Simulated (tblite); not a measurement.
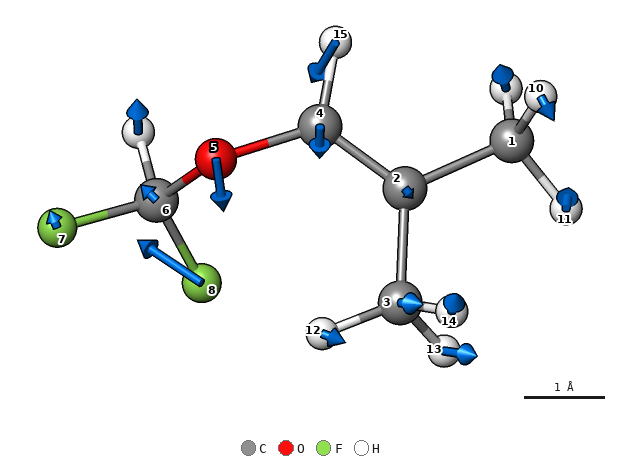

A relaxation of C5H8F2O. The starting structure is drawn; blue arrows show the displacements, at their true length. The two geometries are superimposed by the best rigid fit.

Style: ball-and-stick. Shown from a free direction.

Method: GFN2-xTB geometry optimisation, gas phase in tblite. 

**Describe the change and its energy.**

The atom that moves furthest after the best rigid fit is an F atom (1.12 Å). Largest moves by element: F 1.12 Å, H 0.84 Å, O 0.77 Å, C 0.54 Å. Near-neighbour distances that change, for instance: C–O 1.409 → 1.339 Å, C–F 1.402 → 1.341 Å, C–H 1.132 → 1.089 Å, C–H 1.112 → 1.089 Å. Among the angles between lasting bonds that change: C–C–H 115.6° → 123.3°, O–C–H 107.7° → 114.9°, F–C–F 112.2° → 105.6°. Among other motions, groups turn about C–O by about 70°, C–C by about 40°, C–O by about 30°. Over 102 geometry steps the energy falls by 13.7 kcal/mol.

The GFN2-xTB geometry optimisation behind this (16 atoms in its input) took 0.57 s on one thread of Arm Neoverse V1, with a peak memory of 0.18 GiB. The host was shared with other jobs, which can slow a run.
